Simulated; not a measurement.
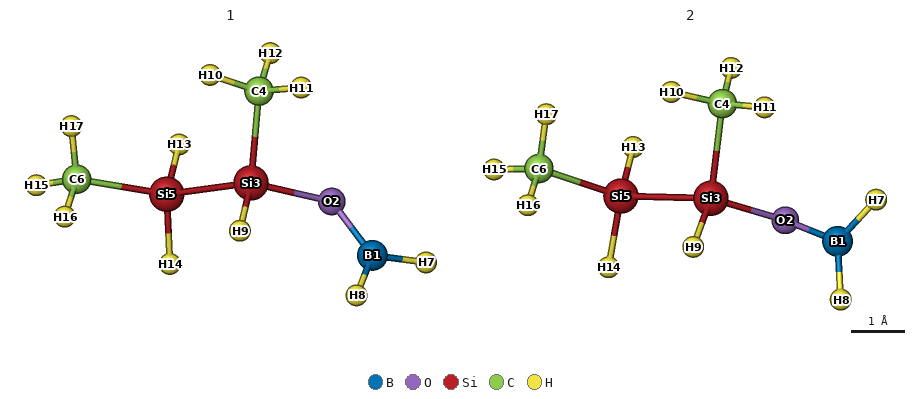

Two geometries of C$_{2}$H$_{11}$BOSi$_{2}$, drawn at one scale. One is the start of a relaxation, the other its converged end. A ball-and-stick model, seen at a tilt.

The calculation used RKS B3LYP/STO-3G. (no spin polarisation; force threshold 0.02 eV/Å; at most 40 steps)

Which one is relaxed?

Structure 1 is the relaxed one. The run prepares the start of a later molecular dynamics calculation, from a guessed geometry. H7 moves most after the best rigid fit: 1.77 Å. By element the largest moves are H 1.77 Å, O 0.55 Å, B 0.42 Å, Si 0.40 Å, C 0.30 Å. Some distances before and after: B1–O2 1.514 → 1.335 Å, Si3–C4 1.976 → 1.880 Å, Si3–Si5 2.205 → 2.275 Å, Si5–H13 1.486 → 1.446 Å. Among the angles between lasting bonds that change: B1–O2–Si3 105.2° → 124.1°, H11–C4–H12 115.1° → 107.8°, O2–B1–H8 116.8° → 122.7°. Among other motions, groups turn about B1–O2 by about 90°, O2–Si3 by about 45°. Over 25 accepted moves (26 points after the start) the energy falls by 1.628 eV. The largest force component goes from 5.2 to 0.011 eV/Å. The line search rejected the trial step at point 16 of the run, counted from 0. The forces were under the threshold at step 14 (counted from 0), but the run went on from there. The run took of the order of 100 core-seconds on a shared host.

Limits of the set-up: STO-3G is a minimal basis, so the numbers are rough.
